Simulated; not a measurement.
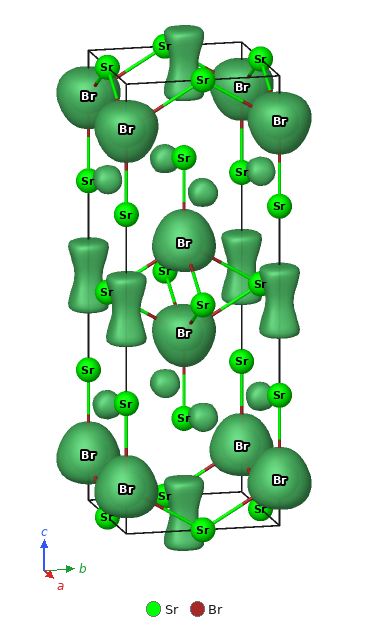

The picture shows: Sr₂Br. Isosurface of the electron localisation function at 0.8 (green), seen slightly off an axis. Core shells and regions of very low density are left out. Sticks mark near contacts.

Space group I4/mmm; built by placing these elements on a known structure type.

Method: DFT, PAW plane waves, PBE, spin-orbit.

In a PAW calculation such maps are meaningful between the atoms, not at the nuclei.

```
Sr Br
1.0
     5.68661    0.00000    0.00000
     0.00000    5.68661    0.00000
     0.00000    0.00000   16.62267
Sr Br
8 4
Direct
  0.00000 0.50000 0.00000
  0.50000 0.00000 0.50000
  0.50000 0.00000 0.00000
  0.00000 0.50000 0.50000
  0.00000 0.00000 0.28988
  0.50000 0.50000 0.78988
  0.00000 0.00000 0.71012
  0.50000 0.50000 0.21012
  0.00000 0.00000 0.10081
  0.50000 0.50000 0.60081
  0.00000 0.00000 0.89919
  0.50000 0.50000 0.39919
```

**Where are the electrons localised?**

The surface consists of four regions wrapped around Br (the valence shell of each) and six pockets between the atoms, centred on no nucleus (multi-centre or interstitial), counted in one cell of 12 atoms. Any copies at cell faces, edges or corners count once.

Values along some short contacts:
Sr–Br (3.14 Å): the ELF is about 0.15 at the midpoint; no localised pair shows between them. Sr–Br (3.30 Å): the ELF is about 0.15 at the midpoint: no shared electron pair shows on this line.

**What Bader charges does the calculation give?**

Electrons move from Sr towards Br. Bader charges: Sr +0.37 to +0.70 and Br −1.07 e.

Time and hardware: the run behind this (6 atoms in its input) took 4.6 min of wall time on 2 threads of Arm Neoverse V2, with a peak memory of 1 GiB. Command: `dft run input.yaml --threads 2 --pin off --max-ram 2560MiB --backend cpu --events-out ev --progress --plain --runs-dir out`. The host was shared with other jobs. The program was a development build.
